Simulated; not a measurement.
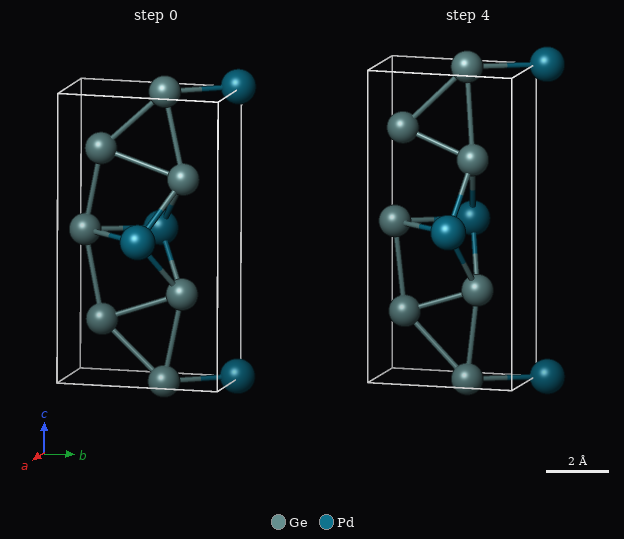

The structure of a crystal of Ge3Pd (a generated structure, set up in P1) (coarse preliminary run) before (left) and after (right) a relaxation, at one scale.

The picture is a ball-and-stick view of the cell of the calculation, seen slightly off an axis.

Level of theory: DFT PBE, scalar-relativistic, plane waves, PAW. Set-up: plane-wave cutoff 420 eV; k-point mesh 8 × 4 × 4; occupations gaussian; smearing width 0.2 eV; no spin polarisation; cell and atoms relaxed; force threshold 0.025 eV/Å; at most 60 steps.

> Describe what moved and what it gained.

The run was cut off at its time limit before the relaxation converged, so the last structure is only a point on the way. Over 4 geometry steps the energy falls by 53.1 meV per atom. Largest force component: 0.51 eV/Å at the start, 0.57 eV/Å at the end. The pressure goes from 2.79 to 1.44 GPa. A Pd atom moves most relative to the cell: 0.45 Å along [−1 3 0]. By element the largest moves are Pd 0.45 Å, Ge 0.33 Å. Cell: a 2.815 → 2.924 Å (+3.8 %), b 5.396 → 4.844 Å (−10.2 %), c 9.523 → 10.285 Å (+8.0 %), α 90.2° → 90.3°, β 90.7° → 89.4°, γ 89.8° → 90.3°. Volume +0.7 %. Some distances before and after: Ge–Pd 3.600 → 2.947 Å, Ge–Pd 3.574 → 2.972 Å, Ge–Pd 3.538 → 3.009 Å, Ge–Pd 3.493 → 3.050 Å. Among the angles between lasting bonds that change: Ge–Pd–Ge 127.6° → 160.3°, Ge–Pd–Ge 128.5° → 158.6°, Ge–Pd–Ge 129.3° → 158.2°. The space group stays P1 (No. 1).

The PBE cell relaxation behind this (8 atoms in its input) was stopped at its time limit after 8.3 min of wall time on one thread of Arm Neoverse V1, with a peak memory of 0.79 GiB. Command: `dft run input.yaml --threads 1 --pin off --max-ram 2560MiB --backend cpu --events-out ev --progress --plain --runs-dir out`. The host was shared, so the time is rough. The program was a development build.
